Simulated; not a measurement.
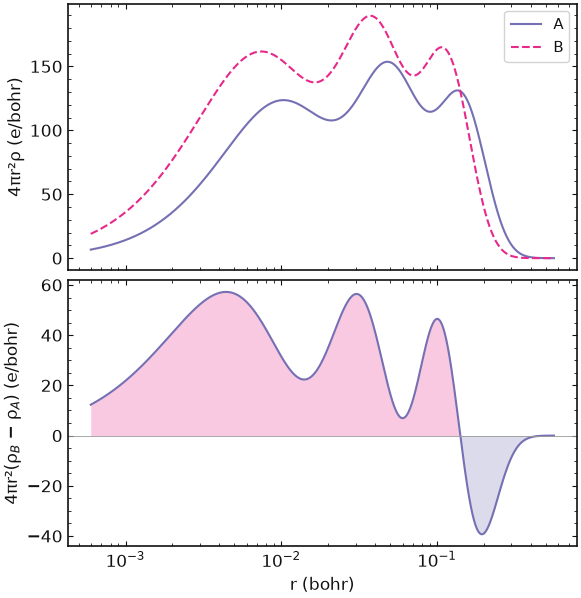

Two nuclei with the same 28 electrons, [Ar] 3d10, were computed: Fm⁷²⁺; Po⁵⁶⁺. All numbers are computed, not measured: Dirac Kohn-Sham, LDA (Slater exchange, Perdew-Wang correlation), spin-unpolarised, spherical densities, finite nucleus (the in-house radial solver).

The plot shows both radial densities and the radial density of run B less that of run A; on the logarithmic r axis, areas aren't charges.

Assign A and B and describe the change of the density.

A is Po⁵⁶⁺; B is Fm⁷²⁺. B holds 4.4 electrons more than A where the difference is positive (most at r = 0.0044 bohr) and 4.4 electrons fewer where it is negative (most at r = 0.19 bohr), with no net change. The larger nuclear charge draws every shell in.

Time and hardware: two timed runs behind this needed 0.07 s of wall time each, on one thread (processor not recorded).
